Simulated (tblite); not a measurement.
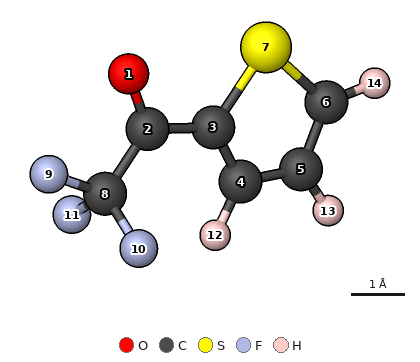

Figure 1. The input geometry (ball-and-stick view, seen at a tilt; atoms are numbered from 1 in the order of the input). Bond lengths as drawn: C–C 1.34 to 1.48 Å, C–F 1.37 to 1.40 Å, C–H 1.10 to 1.12 Å, C–O 1.25 Å and C–S 1.83 to 1.89 Å.

# Run report: C$_{6}$H$_{3}$F$_{3}$OS, geometry relaxation (part 1 of 2)

System: C$_{6}$H$_{3}$F$_{3}$OS (2-(trifluoroacetyl)thiophene).
Method: GFN2-xTB geometry optimisation, gas phase (tblite 0.8.0).

It belongs to a series of runs on one base structure; here: H on C replaced by COCF3.

### Input file
```
{"job": {"kind": "relax", "xc": "GFN2-xTB", "basis": "xTB"}, "charge": 0, "multiplicity": 1}
O     -1.840900     1.881600     0.278000
C     -1.370500     0.726500     0.313600
C      0.103000     0.562000     0.276400
C      0.764300    -0.599500     0.302000
C      2.109500    -0.537600     0.259800
C      2.641300     0.707300     0.159800
S      1.243000     1.981400     0.145300
C     -2.292000    -0.418000     0.428100
F     -3.572100     0.140700     0.445600
F     -2.178000    -1.148900     1.587000
F     -2.302400    -1.212900    -0.715300
H      0.224300    -1.581200     0.387300
H      2.751000    -1.438000     0.286100
H      3.718800     0.936100     0.104100
```

The first line tells a small driver script what to run in tblite; the rest is the geometry in Å.

Launched with:
```bash
OMP_NUM_THREADS=2 python <driver script> task.json out
```

### What the program printed
```
step      E/eV     max force
  0    -974.51664    4.808
  1    -975.12438    3.343
  2    -975.34004    1.781
  3    -975.44587    1.257
  4    -975.49669    0.577
  5    -975.53624    0.449
  6    -975.56271    0.440
  7    -975.59192    0.424
  8    -975.60778    0.364
  9    -975.62106    0.311
 10    -975.63326    0.413
 11    -975.64435    0.300
 12    -975.65002    0.133
 13    -975.65182    0.104
 14    -975.65263    0.093
 15    -975.65338    0.060
 16    -975.65408    0.071
 17    -975.65464    0.062
 18    -975.65501    0.048
 19    -975.65524    0.040
 20    -975.65537    0.031
 21    -975.65547    0.032
 22    -975.65560    0.036
 23    -975.65578    0.037
 24    -975.65601    0.042
 25    -975.65626    0.042
 26    -975.65647    0.039
 27    -975.65664    0.036
 28    -975.65681    0.040
 29    -975.65698    0.038
 30    -975.65712    0.027
 31    -975.65719    0.019
 32    -975.65723    0.015
 33    -975.65725    0.013
 34    -975.65726    0.008
```

### Trajectory as extended XYZ (Å, eV, eV/Å), 35 frames, from step=0 to step=34
```
14
Properties=species:S:1:pos:R:3:forces:R:3 step=0 energy=-974.51664
O    -1.8409    1.8816    0.2780    0.5080  -2.2280   0.0290
C    -1.3705    0.7265    0.3136    2.2330   4.2570  -0.0650
C     0.1030    0.5620    0.2764   -1.3640   2.0190  -0.1880
C     0.7643   -0.5995    0.3020   -2.4090  -2.9590   0.3750
C     2.1095   -0.5376    0.2598    3.2660  -0.4840  -0.1690
C     2.6413    0.7073    0.1598   -1.1680   1.7050  -0.0110
S     1.2430    1.9814    0.1453    1.1360  -3.2140   0.1370
C    -2.2920   -0.4180    0.4281   -2.7720  -0.8780  -0.2930
F    -3.5721    0.1407    0.4456    1.3210  -1.1350   0.1880
F    -2.1780   -1.1489    1.5870    0.0010   0.4740  -1.7240
F    -2.3024   -1.2129   -0.7153    0.2990   0.4850   1.8200
H     0.2243   -1.5812    0.3873    0.5360   1.0500  -0.1190
H     2.7510   -1.4380    0.2861   -0.4270   0.6730  -0.0190
H     3.7188    0.9361    0.1041   -1.1610   0.2370   0.0390
14
Properties=species:S:1:pos:R:3:forces:R:3 step=1 energy=-975.12438
O    -1.8336    1.8498    0.2784   -1.5580   2.9550  -0.1230
C    -1.3386    0.7874    0.3126    1.4920  -1.6520   0.1610
C     0.0835    0.5909    0.2737    1.2810  -1.1250  -0.0790
C     0.7299   -0.6418    0.3074    1.0450   1.4930  -0.0110
C     2.1562   -0.5445    0.2574   -1.4570   0.5280  -0.0520
C     2.6246    0.7316    0.1596   -0.8800   0.4730   0.0400
S     1.2592    1.9355    0.1473    0.9190  -2.1060   0.0810
C    -2.3316   -0.4305    0.4239   -0.0940   0.5660  -0.2720
F    -3.5532    0.1245    0.4483    0.1110  -0.5210   0.1680
F    -2.1779   -1.1422    1.5624   -0.0280  -0.0530  -0.8810
F    -2.2981   -1.2060   -0.6893    0.1730  -0.1090   0.9120
H     0.2319   -1.5662    0.3856   -0.4330  -0.6630   0.0400
H     2.7449   -1.4284    0.2859    0.4440  -0.2380  -0.0040
H     3.7022    0.9395    0.1046   -1.0150   0.4510   0.0210
14
Properties=species:S:1:pos:R:3:forces:R:3 step=2 energy=-975.34004
O    -1.8512    1.8784    0.2770    0.4410  -0.5620   0.0050
C    -1.3114    0.7828    0.3144   -1.0820   1.4140   0.0240
C     0.0944    0.5844    0.2720    0.8090  -0.5310  -0.0500
C     0.7339   -0.6343    0.3086    0.9540   0.1570   0.0330
C     2.1503   -0.5397    0.2561   -1.0560   0.0260  -0.0140
C     2.6091    0.7440    0.1600   -0.4180  -0.0450   0.0410
S     1.2751    1.8969    0.1488    0.5900  -0.9140   0.0260
C    -2.3433   -0.4267    0.4194    0.8710   0.9180  -0.1220
F    -3.5468    0.1136    0.4511   -0.4330  -0.1440   0.1330
F    -2.1783   -1.1410    1.5448    0.0260  -0.2420  -0.4380
F    -2.2948   -1.2055   -0.6710    0.1570  -0.3750   0.3540
H     0.2285   -1.5705    0.3857   -0.1900  -0.2480   0.0110
H     2.7488   -1.4288    0.2857    0.2470   0.0580  -0.0170
H     3.6851    0.9460    0.1050   -0.9160   0.4870   0.0140
14
Properties=species:S:1:pos:R:3:forces:R:3 step=3 energy=-975.44587
O    -1.8528    1.8827    0.2763    0.1580   0.3970  -0.0170
C    -1.3139    0.8054    0.3156   -0.0500   0.1550  -0.0230
C     0.1121    0.5737    0.2703   -0.4910   0.2810  -0.0040
C     0.7499   -0.6295    0.3100   -0.3340  -1.2060   0.1180
C     2.1321   -0.5371    0.2552    0.5520  -0.5410  -0.0110
C     2.5940    0.7504    0.1609    0.0800  -0.6020   0.0410
S     1.2931    1.8610    0.1501    0.0220   0.2880  -0.0200
C    -2.3366   -0.4106    0.4150    0.7220   0.5450   0.0180
F    -3.5499    0.1053    0.4548   -0.4370   0.0200   0.0750
F    -2.1780   -1.1441    1.5280    0.1430  -0.1640  -0.2030
F    -2.2904   -1.2111   -0.6551    0.2130  -0.2900   0.0740
H     0.2240   -1.5761    0.3858    0.1320   0.2350  -0.0230
H     2.7545   -1.4278    0.2854   -0.0430   0.4100  -0.0320
H     3.6611    0.9573    0.1055   -0.6700   0.4730   0.0050
14
Properties=species:S:1:pos:R:3:forces:R:3 step=4 energy=-975.49669
O    -1.8526    1.8926    0.2758    0.2710   0.2060  -0.0070
C    -1.3139    0.8118    0.3158   -0.0240   0.3400  -0.0540
C     0.1114    0.5735    0.2697   -0.2710  -0.1330   0.0240
C     0.7508   -0.6436    0.3120   -0.3350  -0.2830   0.0470
C     2.1333   -0.5435    0.2547    0.2690  -0.4440   0.0090
C     2.5902    0.7440    0.1618   -0.0290  -0.5670   0.0380
S     1.2992    1.8534    0.1502   -0.1820   0.3760  -0.0170
C    -2.3246   -0.3978    0.4138    0.1150   0.1670   0.0180
F    -3.5568    0.1028    0.4570   -0.0100  -0.0480   0.0300
F    -2.1760   -1.1473    1.5198    0.2100  -0.0160  -0.1760
F    -2.2861   -1.2168   -0.6489    0.2510  -0.0640   0.1100
H     0.2242   -1.5751    0.3856   -0.0410  -0.1260   0.0090
H     2.7560   -1.4219    0.2848    0.1300   0.1380  -0.0240
H     3.6442    0.9675    0.1057   -0.3540   0.4550  -0.0070
14
Properties=species:S:1:pos:R:3:forces:R:3 step=5 energy=-975.53624
O    -1.8476    1.9066    0.2751    0.2570   0.2720  -0.0100
C    -1.3137    0.8254    0.3150    0.0750   0.1280  -0.0530
C     0.1089    0.5668    0.2696   -0.1270  -0.0690   0.0250
C     0.7470   -0.6549    0.3144   -0.1440   0.0980  -0.0050
C     2.1355   -0.5567    0.2545   -0.2440  -0.1440   0.0270
C     2.5841    0.7281    0.1634   -0.1750  -0.1900   0.0150
S     1.3017    1.8508    0.1501   -0.2720   0.1170   0.0010
C    -2.3144   -0.3838    0.4127   -0.2790  -0.1710   0.0000
F    -3.5611    0.0985    0.4597    0.2260  -0.0430  -0.0140
F    -2.1697   -1.1500    1.5076    0.2750   0.1050  -0.0370
F    -2.2767   -1.2224   -0.6395    0.2680   0.1350   0.0430
H     0.2220   -1.5795    0.3857   -0.1550  -0.3270   0.0290
H     2.7615   -1.4158    0.2839    0.3490  -0.2820  -0.0080
H     3.6218    0.9863    0.1057   -0.0530   0.3730  -0.0150
14
Properties=species:S:1:pos:R:3:forces:R:3 step=6 energy=-975.56271
O    -1.8396    1.9220    0.2744    0.2480   0.2290  -0.0110
C    -1.3121    0.8381    0.3135    0.0130  -0.0230  -0.0370
C     0.1049    0.5626    0.2698    0.0390  -0.1160   0.0250
C     0.7427   -0.6643    0.3163   -0.2000   0.2790  -0.0300
C     2.1318   -0.5683    0.2548   -0.2530  -0.1370   0.0390
C     2.5758    0.7149    0.1647   -0.1520   0.1610  -0.0100
S     1.3000    1.8480    0.1502   -0.3060  -0.0650   0.0140
C    -2.3107   -0.3757    0.4116   -0.2760  -0.2210  -0.0080
F    -3.5611    0.0944    0.4615    0.2170  -0.0090  -0.0380
F    -2.1602   -1.1503    1.4976    0.2950   0.1420   0.1360
F    -2.2650   -1.2245   -0.6315    0.2450   0.1980  -0.1010
H     0.2178   -1.5878    0.3863   -0.1840  -0.3500   0.0350
H     2.7719   -1.4165    0.2831    0.2900  -0.3310  -0.0030
H     3.6032    1.0070    0.1055    0.0250   0.2430  -0.0110
14
Properties=species:S:1:pos:R:3:forces:R:3 step=7 energy=-975.59192
O    -1.8238    1.9451    0.2733    0.2220   0.0670  -0.0100
C    -1.3116    0.8533    0.3111   -0.0240  -0.1440  -0.0050
C     0.1000    0.5560    0.2705    0.0270  -0.0570   0.0160
C     0.7313   -0.6740    0.3182   -0.0190   0.1110  -0.0400
C     2.1254   -0.5875    0.2559   -0.1950   0.1940   0.0240
C     2.5635    0.7023    0.1661   -0.1760   0.2310  -0.0160
S     1.2916    1.8435    0.1506   -0.2590  -0.2520   0.0250
C    -2.3085   -0.3683    0.4102   -0.1010  -0.1480  -0.0050
F    -3.5589    0.0899    0.4631    0.1110   0.0000  -0.0520
F    -2.1422   -1.1483    1.4890    0.2640   0.1860   0.2750
F    -2.2454   -1.2238   -0.6250    0.1780   0.2360  -0.2410
H     0.2096   -1.6037    0.3876   -0.1600  -0.2070   0.0280
H     2.7892   -1.4223    0.2820    0.0970  -0.2680   0.0020
H     3.5791    1.0374    0.1051    0.0350   0.0520  -0.0020
14
Properties=species:S:1:pos:R:3:forces:R:3 step=8 energy=-975.60778
O    -1.8103    1.9579    0.2726    0.1640  -0.0510  -0.0080
C    -1.3121    0.8591    0.3096   -0.0390  -0.1430   0.0190
C     0.0957    0.5526    0.2712    0.0270  -0.1500   0.0100
C     0.7241   -0.6801    0.3187    0.0220  -0.0130  -0.0300
C     2.1202   -0.5944    0.2570   -0.0140   0.0590   0.0190
C     2.5544    0.6976    0.1667   -0.0600   0.3280  -0.0230
S     1.2815    1.8389    0.1512   -0.1870  -0.2490   0.0230
C    -2.3081   -0.3668    0.4096    0.0800  -0.0230   0.0050
F    -3.5563    0.0877    0.4630    0.0140  -0.0320  -0.0430
F    -2.1275   -1.1439    1.4899    0.1990   0.2020   0.2280
F    -2.2315   -1.2193   -0.6265    0.1200   0.2190  -0.2260
H     0.2027   -1.6151    0.3888   -0.0930  -0.0530   0.0160
H     2.7997   -1.4295    0.2814   -0.1600  -0.0200   0.0000
H     3.5669    1.0550    0.1049   -0.0720  -0.0760   0.0090
14
Properties=species:S:1:pos:R:3:forces:R:3 step=9 energy=-975.62106
O    -1.7965    1.9664    0.2719    0.0930  -0.1320  -0.0070
C    -1.3130    0.8604    0.3087   -0.0020  -0.1010   0.0350
C     0.0920    0.5468    0.2721   -0.0380  -0.1760   0.0030
C     0.7184   -0.6853    0.3184    0.1230  -0.2150  -0.0090
C     2.1167   -0.5994    0.2582    0.0720   0.1880  -0.0060
C     2.5468    0.7002    0.1666   -0.0970   0.0600  -0.0010
S     1.2692    1.8321    0.1520   -0.1130  -0.1220   0.0130
C    -2.3066   -0.3667    0.4095    0.2000   0.1110   0.0130
F    -3.5536    0.0855    0.4619   -0.0500  -0.0810  -0.0230
F    -2.1121   -1.1361    1.4952    0.1200   0.1930   0.0990
F    -2.2184   -1.2110   -0.6325    0.0720   0.1750  -0.1310
H     0.1958   -1.6248    0.3900   -0.0120   0.0870   0.0020
H     2.8041   -1.4351    0.2809   -0.2860   0.1230   0.0000
H     3.5565    1.0666    0.1049   -0.0810  -0.1100   0.0110
14
Properties=species:S:1:pos:R:3:forces:R:3 step=10 energy=-975.63326
O    -1.7825    1.9711    0.2711    0.0220  -0.1520  -0.0040
C    -1.3135    0.8586    0.3087    0.0450  -0.0400   0.0390
C     0.0881    0.5379    0.2730   -0.0500  -0.2030  -0.0030
C     0.7162   -0.6928    0.3178    0.1080  -0.2430   0.0120
C     2.1142   -0.5986    0.2592    0.1060   0.0140  -0.0150
C     2.5378    0.7030    0.1666    0.0120   0.0110   0.0040
S     1.2553    1.8245    0.1530   -0.0670   0.0310   0.0030
C    -2.3025   -0.3654    0.4097    0.1970   0.1920   0.0090
F    -3.5515    0.0820    0.4603   -0.0540  -0.1280   0.0000
F    -2.0961   -1.1249    1.5024    0.0480   0.1610  -0.0500
F    -2.2055   -1.1996   -0.6406    0.0410   0.1200   0.0010
H     0.1892   -1.6320    0.3911    0.0580   0.1280  -0.0080
H     2.8026   -1.4386    0.2805   -0.3370   0.2390   0.0000
H     3.5475    1.0743    0.1050   -0.1290  -0.1290   0.0140
14
Properties=species:S:1:pos:R:3:forces:R:3 step=11 energy=-975.64435
O    -1.7686    1.9736    0.2703   -0.0270  -0.1070  -0.0020
C    -1.3125    0.8558    0.3094    0.0800   0.0080   0.0280
C     0.0842    0.5246    0.2738   -0.0350  -0.1150  -0.0090
C     0.7163   -0.7030    0.3174    0.0580  -0.1890   0.0260
C     2.1122   -0.5979    0.2599    0.0700   0.0270  -0.0290
C     2.5291    0.7074    0.1666   -0.0190  -0.1380   0.0180
S     1.2404    1.8168    0.1540   -0.0320   0.1370  -0.0050
C    -2.2959   -0.3608    0.4099    0.1060   0.1870  -0.0030
F    -3.5496    0.0757    0.4587   -0.0370  -0.1390   0.0200
F    -2.0793   -1.1106    1.5081   -0.0030   0.0990  -0.1460
F    -2.1918   -1.1858   -0.6481    0.0280   0.0560   0.1020
H     0.1835   -1.6377    0.3922    0.1020   0.0750  -0.0110
H     2.7954   -1.4382    0.2802   -0.2300   0.1930   0.0020
H     3.5359    1.0795    0.1055   -0.0610  -0.0940   0.0090
14
Properties=species:S:1:pos:R:3:forces:R:3 step=12 energy=-975.65002
O    -1.7612    1.9740    0.2697   -0.0300  -0.0270   0.0000
C    -1.3104    0.8545    0.3103    0.0630   0.0210   0.0100
C     0.0824    0.5148    0.2740    0.0010  -0.0170  -0.0090
C     0.7176   -0.7110    0.3176   -0.0100  -0.0420   0.0210
C     2.1112   -0.5965    0.2598   -0.0150  -0.0300  -0.0230
C     2.5228    0.7078    0.1669    0.0130  -0.0590   0.0110
S     1.2315    1.8133    0.1546   -0.0210   0.1260  -0.0060
C    -2.2907   -0.3547    0.4098    0.0050   0.1010  -0.0110
F    -3.5490    0.0693    0.4583   -0.0230  -0.1030   0.0250
F    -2.0694   -1.1007    1.5085   -0.0070   0.0420  -0.1260
F    -2.1831   -1.1768   -0.6502    0.0340   0.0150   0.1050
H     0.1818   -1.6405    0.3926    0.0940  -0.0290  -0.0060
H     2.7879   -1.4352    0.2800   -0.0840   0.0780   0.0030
H     3.5279    1.0813    0.1059   -0.0210  -0.0760   0.0070
14
Properties=species:S:1:pos:R:3:forces:R:3 step=13 energy=-975.65182
O    -1.7600    1.9739    0.2696   -0.0120   0.0230   0.0000
C    -1.3087    0.8549    0.3107    0.0200   0.0130  -0.0020
C     0.0824    0.5117    0.2739    0.0130   0.0370  -0.0050
C     0.7181   -0.7138    0.3181   -0.0390   0.0290   0.0110
C     2.1103   -0.5967    0.2593   -0.0440   0.0100  -0.0160
C     2.5211    0.7072    0.1672   -0.0230  -0.0160   0.0070
S     1.2294    1.8137    0.1547   -0.0070   0.0640  -0.0030
C    -2.2890   -0.3508    0.4094   -0.0260   0.0320  -0.0110
F    -3.5495    0.0656    0.4587   -0.0260  -0.0600   0.0170
F    -2.0670   -1.0974    1.5060    0.0120   0.0130  -0.0560
F    -2.1801   -1.1744   -0.6484    0.0400   0.0000   0.0510
H     0.1830   -1.6419    0.3927    0.0710  -0.0760  -0.0010
H     2.7845   -1.4330    0.2800   -0.0010  -0.0090   0.0030
H     3.5248    1.0805    0.1061    0.0240  -0.0610   0.0040
14
Properties=species:S:1:pos:R:3:forces:R:3 step=14 energy=-975.65263
O    -1.7601    1.9743    0.2695    0.0010   0.0400   0.0000
C    -1.3078    0.8557    0.3108   -0.0170   0.0180  -0.0070
C     0.0828    0.5116    0.2737    0.0030   0.0470   0.0000
C     0.7175   -0.7144    0.3185   -0.0370   0.0470   0.0020
C     2.1093   -0.5967    0.2587   -0.0460   0.0080  -0.0080
C     2.5201    0.7065    0.1675   -0.0170   0.0310   0.0000
S     1.2290    1.8151    0.1546    0.0030   0.0170   0.0000
C    -2.2887   -0.3486    0.4090   -0.0270  -0.0080  -0.0060
F    -3.5504    0.0632    0.4593   -0.0260  -0.0320   0.0090
F    -2.0662   -1.0964    1.5036    0.0250   0.0010  -0.0010
F    -2.1785   -1.1740   -0.6465    0.0410  -0.0030   0.0050
H     0.1850   -1.6437    0.3926    0.0530  -0.0760   0.0010
H     2.7834   -1.4321    0.2801    0.0160  -0.0310   0.0020
H     3.5240    1.0791    0.1063    0.0270  -0.0590   0.0040
14
Properties=species:S:1:pos:R:3:forces:R:3 step=15 energy=-975.65338
O    -1.7600    1.9754    0.2695    0.0070   0.0490   0.0000
C    -1.3074    0.8567    0.3108   -0.0470   0.0300  -0.0090
C     0.0828    0.5124    0.2735   -0.0130   0.0360   0.0040
C     0.7162   -0.7143    0.3189   -0.0250   0.0380  -0.0060
C     2.1077   -0.5967    0.2581   -0.0270   0.0180   0.0000
C     2.5190    0.7064    0.1677   -0.0190   0.0370  -0.0040
S     1.2285    1.8168    0.1546    0.0170  -0.0250   0.0020
C    -2.2888   -0.3468    0.4086   -0.0150  -0.0340   0.0010
F    -3.5517    0.0603    0.4599   -0.0220  -0.0130  -0.0010
F    -2.0649   -1.0953    1.5017    0.0330  -0.0070   0.0420
F    -2.1761   -1.1735   -0.6449    0.0340  -0.0060  -0.0330
H     0.1879   -1.6466    0.3926    0.0390  -0.0460   0.0010
H     2.7824   -1.4318    0.2802    0.0110  -0.0280   0.0000
H     3.5238    1.0765    0.1065    0.0260  -0.0500   0.0030
14
Properties=species:S:1:pos:R:3:forces:R:3 step=16 energy=-975.65408
O    -1.7593    1.9772    0.2694    0.0000   0.0500  -0.0010
C    -1.3079    0.8580    0.3106   -0.0570   0.0410  -0.0080
C     0.0823    0.5135    0.2735   -0.0330   0.0140   0.0060
C     0.7143   -0.7140    0.3192   -0.0040   0.0160  -0.0110
C     2.1058   -0.5962    0.2576   -0.0060   0.0100   0.0080
C     2.5175    0.7070    0.1678    0.0020   0.0240  -0.0070
S     1.2277    1.8184    0.1546    0.0230  -0.0460   0.0040
C    -2.2891   -0.3456    0.4083    0.0020  -0.0420   0.0080
F    -3.5534    0.0570    0.4605   -0.0110  -0.0060  -0.0090
F    -2.0625   -1.0938    1.5009    0.0310  -0.0100   0.0590
F    -2.1728   -1.1727   -0.6443    0.0230  -0.0070  -0.0490
H     0.1915   -1.6504    0.3926    0.0250  -0.0010   0.0000
H     2.7811   -1.4319    0.2802   -0.0060  -0.0050  -0.0030
H     3.5241    1.0729    0.1068    0.0120  -0.0370   0.0030
14
Properties=species:S:1:pos:R:3:forces:R:3 step=17 energy=-975.65464
O    -1.7586    1.9797    0.2694   -0.0130   0.0400  -0.0010
C    -1.3092    0.8597    0.3103   -0.0450   0.0420  -0.0030
C     0.0810    0.5144    0.2736   -0.0390  -0.0070   0.0060
C     0.7126   -0.7136    0.3192    0.0080  -0.0030  -0.0120
C     2.1040   -0.5955    0.2572    0.0120   0.0040   0.0110
C     2.5161    0.7078    0.1678    0.0150  -0.0090  -0.0060
S     1.2270    1.8191    0.1547    0.0190  -0.0450   0.0040
C    -2.2893   -0.3453    0.4082    0.0150  -0.0290   0.0100
F    -3.5549    0.0538    0.4607    0.0030  -0.0130  -0.0130
F    -2.0595   -1.0923    1.5014    0.0210  -0.0080   0.0450
F    -2.1692   -1.1716   -0.6448    0.0100  -0.0050  -0.0360
H     0.1951   -1.6537    0.3926    0.0110   0.0370  -0.0020
H     2.7796   -1.4319    0.2802   -0.0210   0.0160  -0.0040
H     3.5245    1.0690    0.1072    0.0040  -0.0190   0.0020
```

The GFN2-xTB geometry optimisation behind this (14 atoms in its input) took 0.31 s on 2 threads of AMD EPYC 7B13, with a peak memory of 0.18 GiB. The host was shared with other jobs, which can slow a run.
